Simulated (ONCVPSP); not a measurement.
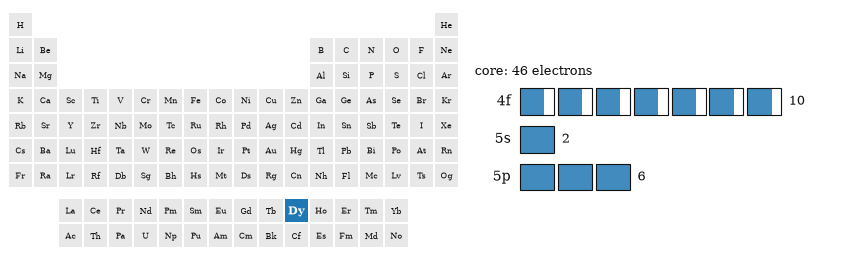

Figure 1. Left, the place of dysprosium in the periodic table; right, the valence shells of the reference configuration: a box for each of the 2l + 1 orbitals, shaded by the share of the shell that is filled, with the electron count at the right.

## Dy: pseudopotential generation

System: dysprosium (Dy, Z = 66), core [Kr] 4d10, reference valence 4f10 5s2 5p6 (an ion of charge +2), valence charge 20.
Method: ONCV potential, PBE, scalar-relativistic, made with ONCVPSP 4.0.1.

## The input
```
# ATOM AND REFERENCE CONFIGURATION
# atsym  z   nc   nv     iexc    psfile
  Dy 66.00    9    3        4      upf
#
#   n    l    f
    1    0    2.00
    2    0    2.00
    2    1    6.00
    3    0    2.00
    3    1    6.00
    3    2   10.00
    4    0    2.00
    4    1    6.00
    4    2   10.00
    4    3   10.00
    5    0    2.00
    5    1    6.00
#
# PSEUDOPOTENTIAL AND OPTIMIZATION
# lmax
    3
#
#   l,   rc,      ep,       ncon, nbas, qcut
    0    1.60    0.00    3    6    6.00
    1    1.50    0.00    4    7    6.70
    2    1.50    0.22    3    8    6.90
    3    0.90    0.00    4    9   21.00
#
# LOCAL POTENTIAL
# lloc, lpopt,  rc(5),   dvloc0
    4    5    0.65    3.00
#
# VANDERBILT-KLEINMAN-BYLANDER PROJECTORs
# l, nproj, debl
    0    2    2.60
    1    2    0.80
    2    1    4.00
    3    2    0.50
#
# MODEL CORE CHARGE
# icmod, fcfact, rcfact
    0    0.00    0.00
#
# LOG DERIVATIVE ANALYSIS
# epsh1, epsh2, depsh
   -4.00    5.00    0.02
#
# OUTPUT GRID
# rlmax, drl
    6.00    0.01
#
# TEST CONFIGURATIONS
# ncnf
    4
# nvcnf
#   n    l    f
    4
    4    3   10.00
    5    0    2.00
    5    1    6.00
    6    0    2.00
#
    4
    4    3   10.00
    5    0    2.00
    5    1    6.00
    6    0    1.00
#
    3
    4    3    9.00
    5    0    2.00
    5    1    6.00
#
    4
    4    3   10.00
    5    0    2.00
    5    1    6.00
    6    1    1.00
#
```

Hardware: 1 CPU thread, shared host.

Command:
```bash
oncvpsp.x < Dy.dat > Dy.out
```

## Log (extracts)
```
ONCVPSP  (Optimized Norm-Conservinng Vanderbilt PSeudopotential)
scalar-relativistic version 4.0.1

#   n    l    f        energy (Ha)
    1    0    2.00    -1.9725904E+03
    2    0    2.00    -3.2890729E+02
    2    1    6.00    -2.9186868E+02
    3    0    2.00    -7.3607294E+01
    3    1    6.00    -6.2239057E+01
    3    2   10.00    -4.7631340E+01
    4    0    2.00    -1.4969106E+01
    4    1    6.00    -1.1227983E+01
    4    2   10.00    -6.1357269E+00
    4    3   10.00    -6.2752535E-01
    5    0    2.00    -2.3164729E+00
    5    1    6.00    -1.4475480E+00

Reference configufation results
  iterations    34
  all-electron total energy (Ha)   -1.21565971D+04

Begin loop to  construct optimized pseudo wave functions
and semi-local pseudopoentials for all angular momenta

   Wellstate for l =  0  n =  7
     eigenvalue =   0.2835
     asymptotic potential =   0.7835
     half-point radius =  4.4666

Calculating optimized projector #   1

 for l=   0

    Fraction of norm inside rc  0.780130
    Optimizing pswf for qcut=   6.01 a_B^-1,  ecut=  18.03 Ha
    Residual kinetic energy error=  1.51D-04 Ha

    Energy error per electron        Cutoff
         Ha          eV             Ha
         0.01000     0.27211       12.16
         0.00100     0.02721       15.44
         0.00010     0.00272       22.28
         0.00001     0.00027       58.30

Calculating optimized projector #   2

 for l=   0

    Fraction of norm inside rc  0.041272
    Optimizing pswf for qcut=   6.01 a_B^-1,  ecut=  18.03 Ha
    Residual kinetic energy error=  9.07D-05 Ha

    Energy error per electron        Cutoff
         Ha          eV             Ha
         0.01000     0.27211       10.45
         0.00100     0.02721       14.63
         0.00010     0.00272       17.89
         0.00001     0.00027       38.25

WARNING wellstate: negative energy specified for n= 6 l=  1
WARNING scattering state with energy  0.25000000
WARNING will be used for the first projector

   Wellstate for l =  1  n =  7
     eigenvalue =   0.2500
     asymptotic potential =   0.7500
     half-point radius =  5.7265

Calculating optimized projector #   1

 for l=   1

    Fraction of norm inside rc  0.522675
    Optimizing pswf for qcut=   6.69 a_B^-1,  ecut=  22.40 Ha
    Residual kinetic energy error=  4.04D-04 Ha

    Energy error per electron        Cutoff
         Ha          eV             Ha
         0.01000     0.27211       15.04
         0.00100     0.02721       20.33
         0.00010     0.00272       47.09
         0.00001     0.00027       64.88

Calculating optimized projector #   2

 for l=   1

    Fraction of norm inside rc  0.046098
    Optimizing pswf for qcut=   6.69 a_B^-1,  ecut=  22.40 Ha
    Residual kinetic energy error=  9.76D-05 Ha

    Energy error per electron        Cutoff
         Ha          eV             Ha
         0.01000     0.27211        7.35
         0.00100     0.02721       17.42
         0.00010     0.00272       22.60
         0.00001     0.00027       52.32

WARNING wellstate: moderately localized bound state found for n= 5 l=  2
WARNING scattering state with energy  0.05000000
WARNING will be used for the first projector

   Wellstate for l =  2  n =  6
     eigenvalue =   0.0500
     asymptotic potential =   0.5500
     half-point radius =  5.3554

Calculating optimized projector #   1

 for l=   2

    Fraction of norm inside rc  0.078633
    Optimizing pswf for qcut=   6.89 a_B^-1,  ecut=  23.72 Ha
    Residual kinetic energy error=  1.29D-06 Ha

    Energy error per electron        Cutoff
         Ha          eV             Ha
         0.01000     0.27211        6.09
         0.00100     0.02721        8.56
         0.00010     0.00272       11.54
         0.00001     0.00027       19.73

WARNING wellstate: negative energy specified for n= 5 l=  3
WARNING scattering state with energy  0.25000000
WARNING will be used for the first projector

   Wellstate for l =  3  n =  5
     eigenvalue =   0.2500
     asymptotic potential =   0.7500
     half-point radius =  4.1138

Calculating optimized projector #   1

 for l=   3

    Fraction of norm inside rc  0.644061
    Optimizing pswf for qcut=  21.00 a_B^-1,  ecut= 220.59 Ha
    Residual kinetic energy error=  1.95D-06 Ha

    Energy error per electron        Cutoff
         Ha          eV             Ha
         0.01000     0.27211      146.09
         0.00100     0.02721      169.36
         0.00010     0.00272      187.59
         0.00001     0.00027      202.79

Calculating optimized projector #   2

 for l=   3

    Fraction of norm inside rc  0.035376
    Optimizing pswf for qcut=  21.00 a_B^-1,  ecut= 220.59 Ha
    Residual kinetic energy error=  3.05D-08 Ha

    Energy error per electron        Cutoff
         Ha          eV             Ha
         0.01000     0.27211      114.32
         0.00100     0.02721      144.35
         0.00010     0.00272      168.88
         0.00001     0.00027      187.85

Construct Vanderbilt / Kleinmman-Bylander projectors

B matrix Hermiticity error, ll=   0
   1   2   -2.6356E-04

  Orthonormal projector coefficients  2.4490E+01  1.6443E+00

B matrix Hermiticity error, ll=   1
   1   2   -1.3773E-04

  Orthonormal projector coefficients  1.8702E+01  1.4437E+00

B matrix Hermiticity error, ll=   3
   1   2    1.4512E-04

  Orthonormal projector coefficients -2.1486E+01 -6.3107E+00

Pseudoatom total energy -145.242588

Diagnostic tests using Vanderbilt-Kleinman-Bylander pseudopotentials
  1 or more projectors used as specified by nproj input data

   l    rcore       rmatch      e in        delta e   norm test  slope test

   0   1.6043036   1.6530137  -2.3164729   0.0000293   1.0001416   1.0001765
   0   1.6043036   1.6530137   0.2835270  -0.0000032   1.0004294   1.0004294

   1   1.5021343   1.5477423  -1.4475480  -0.0000079   1.0001107   1.0001426
   1   1.5021343   1.5477423   0.2500000   0.0000055   1.0003173   1.0003173

   2   1.5021343   1.5477423   0.0500000  -0.0000250   0.9999961   0.9999961

   3   0.9034006   0.9308298  -0.6275253   0.0000715   1.0003513   1.0002331
   3   0.9034006   0.9308298   0.2500000  -0.0000274   1.0006101   1.0006101

 Testing for bound ghosts
   n   l    E NL Schr. Eq   E Basis Diag.   E Cutoff

       0                      -28.096558     49.38  WARNING - GHOST(-)
   1   0       -2.316444       -2.316372     49.38

       1                       -9.164083     98.20  WARNING - GHOST(-)
   2   1       -1.447556       -1.446545     98.20

       2                       -1.435362    113.79  WARNING - GHOST(-)
   3   2       -0.496142       -0.454922    113.79

   4   3       -0.627454       -0.606957    604.34

 Testing for highly-localized positive-energy ghosts
       l    <radius>/rc     E Basis Diag.   E Cutoff

       0        0.769613        6.699409     49.38  WARNING - GHOST(+)

Test configuration 0

   n   l     f        eae           eps        diff
   1   0  2.0000-1972.59041563
   2   0  2.0000 -328.90729080
   2   1  6.0000 -291.86867576
   3   0  2.0000  -73.60729385
   3   1  6.0000  -62.23905694
   3   2 10.0000  -47.63133970
   4   0  2.0000  -14.96910603
   4   1  6.0000  -11.22798261
   4   2 10.0000   -6.13572687
   4   3 10.0000   -0.62752535   -0.62745383    7.15D-05
   5   0  2.0000   -2.31647295   -2.31644362    2.93D-05
   5   1  6.0000   -1.44754799   -1.44755589   -7.90D-06

    Total energies and differences
      AE_ref= -1.21565971D+04  AE_tst= -1.21565971D+04  dif=  0.00D+00
      PS_ref= -1.45242588D+02  PS_tst= -1.45242588D+02  dif= -2.27D-13
      PSP excitation error=  2.27D-13

Test configuration 1

sratom123: lschfb convergence ERROR n,l,iter=   4   3   4
```

## Outcome

```tsv
quantity	value
outcome	ended with an error
wall time	2.1 s
```

## Diagnosis

The generator stopped with the message “sratom123: lschfb convergence ERROR n,l,iter= 4 3 4”. In words: the all-electron bound-state solver failed for one shell. It was at work on the f channel when it stopped.
